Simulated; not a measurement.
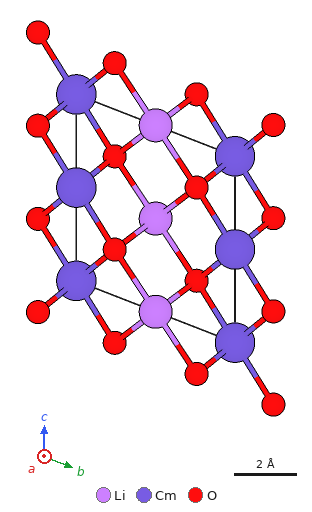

Crystalline LiCmO2 (built on the NaFeO2 type), before the relaxation. The picture is a ball-and-stick view of the reduced cell, seen along the a axis. Lengths and directions refer to the drawn axes.

Case: volume × 1.020.

Method: DFT PBE, scalar-relativistic, plane waves, PAW.

Input file:
```yaml
crystal:
  lattice:
    - [1.7487875294, 1.0096629509, 5.1665718758]
    - [-1.7614514095, -1.0169744455, 10.3388646055]
    - [-0.0076104773, -4.0547160485, 10.3388646055]
  atoms:
    - { symbol: Li, position: [0.5, 0.5, 0.0] }
    - { symbol: Cm, position: [0.0, 0.0, 0.0], spin: 6.87 }
    - { symbol: O, position: [0.2540308604, 0.2520280395, 0.0] }
    - { symbol: O, position: [0.7459691396, 0.7479719605, 0.0] }
    - { symbol: Li, position: [0.5, 0.5, 0.5] }
    - { symbol: Cm, position: [0.0, 0.0, 0.5], spin: -6.87 }
    - { symbol: O, position: [0.2540311433, 0.2520280098, 0.5] }
    - { symbol: O, position: [0.7459688567, 0.7479719902, 0.5] }
basis:
  ecutwfc: 420
  ecutrho_ratio: 4
kpoints:
  mp_grid: { grid: [8, 8, 4] }
hamiltonian:
  xc: pbe
scf:
  occupations: { method: gaussian, width: 0.05 }
output:
  forces: true
  stress: true
  eigenvalues: true
  populations: true
magnetization:
  spin_polarized: true
relax:
  f_tol: 0.01
  max_steps: 40
  cell: { stress_tol: 0.1, fix: [volume] }
```

Predict the outcome.

The largest moves relative to the cell, 0.015 Å, are those of O3, O4, O7 and O8. O3 goes along [0 3 1]. Cm and Li stay in place. The drawn cell changes at constant volume: a 3.508 → 3.498 Å (−0.3 %), b 5.547 → 5.572 Å (+0.4 %), c 6.073 → 6.056 Å (−0.3 %), α 111.3° → 111.1°. Near-neighbour distances that change, for instance: Cm2–O7 2.383 → 2.374 Å, Cm2–O3 2.374 → 2.365 Å, Li1–O7 2.424 → 2.432 Å, Li1–O3 2.425 → 2.433 Å. The space group stays C2/m (No. 12). After 2 accepted moves (3 points after the start) the energy has fallen by 0.8 meV per atom. Largest force component: 0.17 eV/Å at the start, 0.007 eV/Å at the end. The pressure goes from −2.19 to −1.28 GPa. At 1 point the geometry stayed and the basis and grid were re-selected for the new cell (energy shift of less than 0.05 meV per atom at most each time). The run may lie on a higher electronic state than the lowest, so the end point isn't shown to be the ground-state structure. The run took of the order of 5 core-minutes on a shared host.

Final geometry:

```
CELL_PARAMETERS angstrom
1.74394 1.00686 5.19547
-1.75638 -1.01405 10.39660
-0.00737 -4.04342 10.39660
ATOMIC_POSITIONS crystal
Li 0.50000 0.50000 0.00000
Cm 0.00000 0.00000 0.00000
O 0.25493 0.25299 0.00000
O 0.74507 0.74701 0.00000
Li 0.50000 0.50000 0.50000
Cm 0.00000 0.00000 0.50000
O 0.25493 0.25299 0.50000
O 0.74507 0.74701 0.50000
```
